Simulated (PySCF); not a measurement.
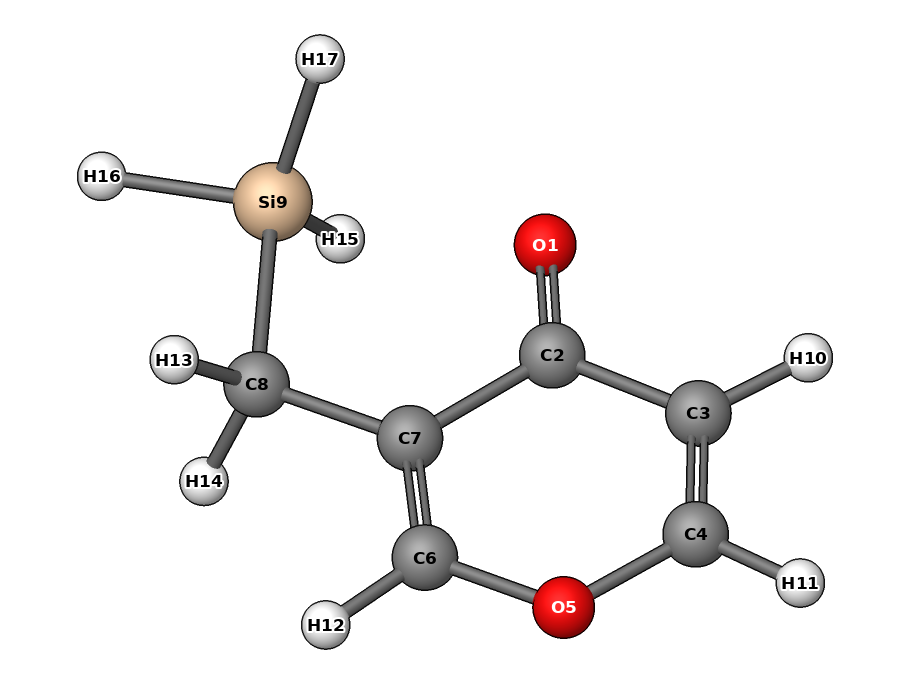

The questions are on isotropic NMR shieldings of the C atoms. Geometry: an image of a reaction path computed with GFN2-xTB, not a minimum. Method: GIAO PBE0/pcSseg-1 NMR shielding, non-relativistic, gas phase (PySCF 2.14.0).

List the isotropic NMR shieldings of the C atoms.

| atom | σ (ppm) |
| --- | --- |
| C2 | 5.0 |
| C3 | 64.1 |
| C4 | 25.5 |
| C6 | 27.6 |
| C7 | 50.4 |
| C8 | 180.6 |

Cost: the PBE0/pcSseg-1 NMR shielding run behind this (17 atoms in its input) took 29 s (wall time) on one thread of Arm Neoverse V1, with a peak memory of 0.92 GiB. The host was shared with other jobs, which can slow a run.
